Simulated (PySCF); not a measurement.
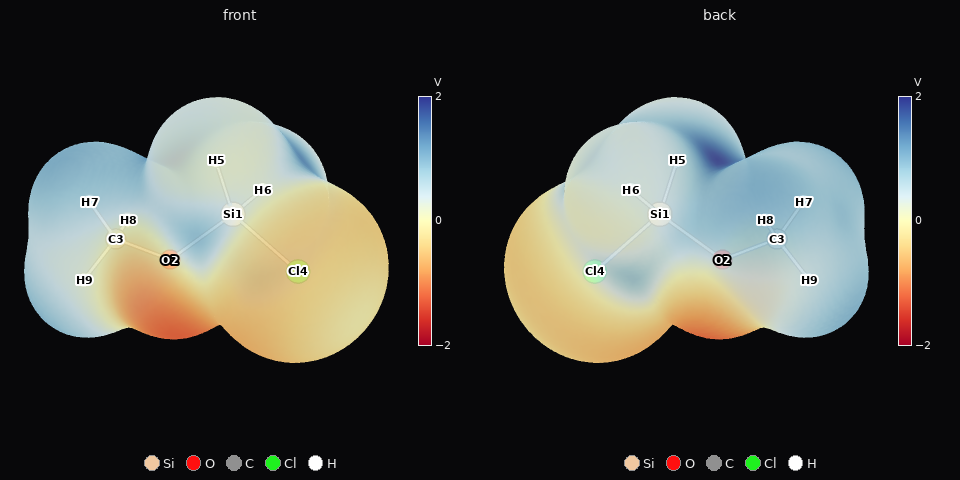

The picture shows: CH5ClOSi. The molecular electrostatic potential painted on the density surface at 0.002 e/bohr³, seen from the front and from behind; the colour scale runs from red (negative) to blue (positive).

Geometry: PBE0-D3(BJ)/def2-SVP.

All numbers below come from PySCF, PBE0/pcSseg-2, SCF density, gas phase, non-relativistic.

```
atom    x (Å)    y (Å)    z (Å)
  Si   1.5454   0.3589  -0.3810
   O   0.2797  -0.6964  -0.4912
   C  -1.0554  -0.3747  -0.2093
  Cl   3.2206  -0.6639  -0.9829
   H   1.7501   0.8136   1.0232
   H   1.3455   1.5262  -1.2859
   H  -1.2028  -0.1191   0.8559
   H  -1.4183   0.4721  -0.8207
   H  -1.6817  -1.2496  -0.4378
```

### Describe the electrostatic potential map.

The most negative region (about −1.2 V) lies over O2, the most positive (about +1.7 V) over Si1. O2 is a likely acceptor of a hydrogen bond.

The PBE0/pcSseg-2 NMR shielding run behind this (9 atoms in its input) took 25 s of wall time on one thread of Arm Neoverse V1, with a peak memory of 0.86 GiB. The host was shared, so the time is rough.
